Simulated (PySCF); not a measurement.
Run report: C₅H₅F₃O, NMR shielding calculation

System: C₅H₅F₃O.
Method: GIAO mPW1PW91/pcSseg-1 NMR shielding, non-relativistic, gas phase (PySCF 2.14.0).

The geometry comes from this level: GFN2-xTB. Figures and captions count atoms from 1; the log counts them from 0 in places.

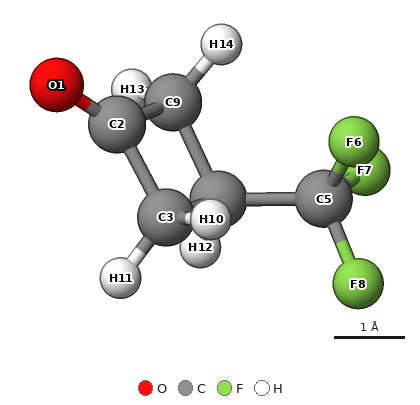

Figure 1. The structure as given in the input (ball-and-stick view, seen at a tilt; atoms are numbered from 1 in the order of the input). Bond lengths as drawn: C–C 1.51 to 1.54 Å, C–F 1.34 Å, C–H 1.09 Å and C–O 1.19 Å.

**Key numbers**

- outcome: converged
- total energy: −568.098260 hartree
- HOMO: −7.72 eV
- LUMO: −1.09 eV
- dipole moment: 1.88 D
- isotropic shielding, O: −343.6 ppm
- isotropic shielding, C: −20.5 to 155.9 ppm
- isotropic shielding, F: 256.1 to 272.4 ppm
- isotropic shielding, H: 28.3 to 28.9 ppm
- hardware: 1 CPU thread, shared host
- wall time: 25 s
- peak memory: 0.78 GiB

Settings chosen away from the usual ones: mPW1PW91/pcSseg-1.

**Input**
```
{"job": {"kind": "nmr", "xc": "mPW1PW91", "basis": "pcSseg-1", "pop": false}, "charge": 0, "multiplicity": 1}
O      2.877191     0.150201    -0.196481
C      1.704538    -0.012715    -0.068834
C      0.627928    -0.641732    -0.935328
C     -0.373125    -0.434369     0.220087
C     -1.575864     0.416082    -0.130696
F     -1.236911     1.583084    -0.697871
F     -2.310864     0.716478     0.951218
F     -2.395441    -0.204016    -0.993648
C      0.712629     0.293842     1.038835
H      0.408378    -0.060903    -1.830682
H      0.813429    -1.672755    -1.228697
H     -0.741746    -1.355475     0.672202
H      0.952526    -0.139053     2.007329
H      0.536653     1.360859     1.170399
```

The first line tells a small driver script what to run in PySCF; the rest is the geometry in Å.

Command:
```bash
OMP_NUM_THREADS=1 python <driver script> task.json out
```

**Log**
```
coarse grid: 12880 points
cycle   1  E = -567.7807716950  dE =  1.639e+00  |g| = 1.143e+00  |ddm| = 3.405e+00
cycle   2  E = -567.2642074095  dE =  5.166e-01  |g| = 2.062e+00  |ddm| = 2.420e+00
cycle   3  E = -567.9955216040  dE = -7.313e-01  |g| = 3.044e-01  |ddm| = 1.891e+00
cycle   4  E = -568.0127643888  dE = -1.724e-02  |g| = 8.620e-02  |ddm| = 2.455e-01
cycle   5  E = -568.0139201436  dE = -1.156e-03  |g| = 2.194e-02  |ddm| = 6.123e-02
cycle   6  E = -568.0140151956  dE = -9.505e-05  |g| = 5.717e-03  |ddm| = 1.824e-02
cycle   7  E = -568.0140212758  dE = -6.080e-06  |g| = 1.011e-03  |ddm| = 4.609e-03
final grid: 128920 points
cycle   8  E = -568.0982416247  dE = -4.374e-05  |g| = 9.666e-03  |ddm| = 2.812e-02
cycle   9  E = -568.0981922319  dE =  4.939e-05  |g| = 1.896e-02  |ddm| = 1.901e-02
cycle  10  E = -568.0982592080  dE = -6.698e-05  |g| = 1.572e-03  |ddm| = 1.338e-02
cycle  11  E = -568.0982596629  dE = -4.549e-07  |g| = 2.152e-04  |ddm| = 1.135e-03
cycle  12  E = -568.0982596680  dE = -5.011e-09  |g| = 1.100e-04  |ddm| = 1.861e-04
cycle  13  E = -568.0982596700  dE = -2.054e-09  |g| = 1.900e-05  |ddm| = 7.548e-05
cycle  14  E = -568.0982596701  dE = -7.503e-11  |g| = 4.198e-06  |ddm| = 1.834e-05
```

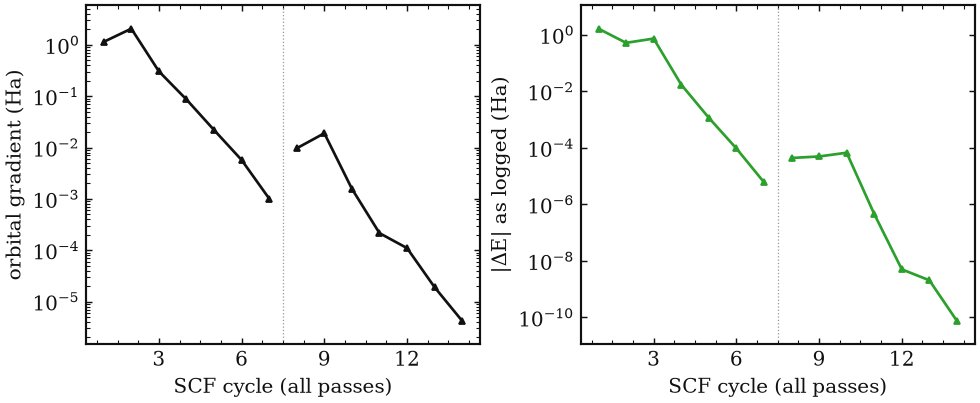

Figure 2. Convergence of the self-consistent field: orbital gradient and size of the energy change against the SCF cycle. The dotted line marks the change from a coarse to the final integration grid. The first 7 cycles use a coarse grid, the final grid takes over at cycle 8, and the field converges after 14 cycles in all.

```
converged SCF energy = -568.0982596701

GIAO shielding tensors (ppm)
atom      isotropic    diamagn.    paramagn.     s11        s22        s33       span
  0 O     -343.550     395.805    -739.355   -904.217   -432.581    306.148   1210.365
  1 C      -20.550     252.214    -272.763   -111.939    -51.786    102.076    214.015
  2 C      135.727     252.552    -116.824     99.640    145.561    161.981     62.341
  3 C      155.903     253.000     -97.096    134.654    151.052    182.004     47.350
  4 C       49.251     241.386    -192.135     44.356     47.374     56.022     11.666
  5 F      272.420     475.316    -202.895    187.861    276.368    353.031    165.170
  6 F      256.142     472.520    -216.379    169.770    257.695    340.960    171.189
  7 F      256.191     472.505    -216.314    169.815    257.781    340.976    171.161
  8 C      135.766     252.544    -116.779     99.671    145.604    162.023     62.352
  9 H       28.349      29.832      -1.484     24.320     28.075     32.651      8.331
 10 H       28.502      29.473      -0.972     24.449     27.132     33.924      9.476
 11 H       28.904      30.892      -1.989     25.506     27.169     34.036      8.530
 12 H       28.508      29.482      -0.974     24.454     27.140     33.930      9.476
 13 H       28.353      29.840      -1.487     24.320     28.083     32.654      8.334
```

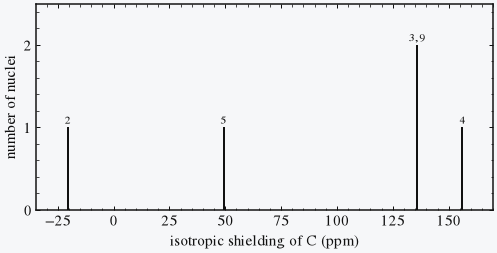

Figure 3. Isotropic shieldings of the carbon nuclei in this fixed geometry, labelled by atom number; shielding grows to the right, so chemical shift grows to the left. The least shielded is C2 (−20.5 ppm), the most shielded C4 (155.9 ppm).

Hardware used: one thread of Intel Xeon Platinum 8488C. The machine was shared with other jobs.
